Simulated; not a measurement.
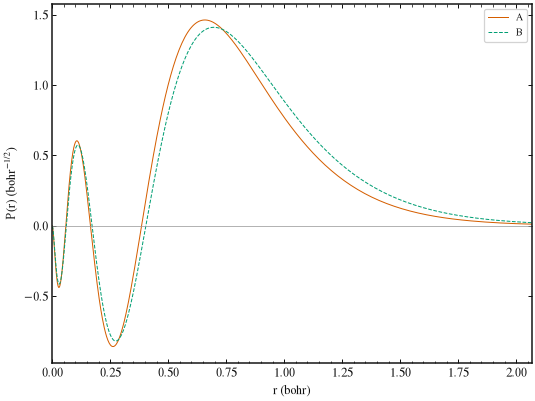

Two nuclei with the same 85 electrons, [Xe] 4f14 5d10 5f3 6s2 6p2 (5f5/2: 3, 6p1/2: 2), were computed: Bk¹²⁺; Pu⁹⁺. Computed with the in-house radial solver: Dirac Kohn-Sham, PBE, spin-unpolarised, spherical densities, finite nucleus.

The plot shows P(r) = r R(r) of the 5p3/2 orbital in both runs (large components where relativistic).

Question: Assign A and B.

Answer: A is Bk¹²⁺ (⟨r⟩ = 0.692 bohr, eigenvalue −434.6 eV); B is Pu⁹⁺ (⟨r⟩ = 0.739 bohr, eigenvalue −332.4 eV). The larger nuclear charge pulls the orbital in.

Two timed runs behind this took 0.19 s of wall time each, on one thread (processor not recorded).
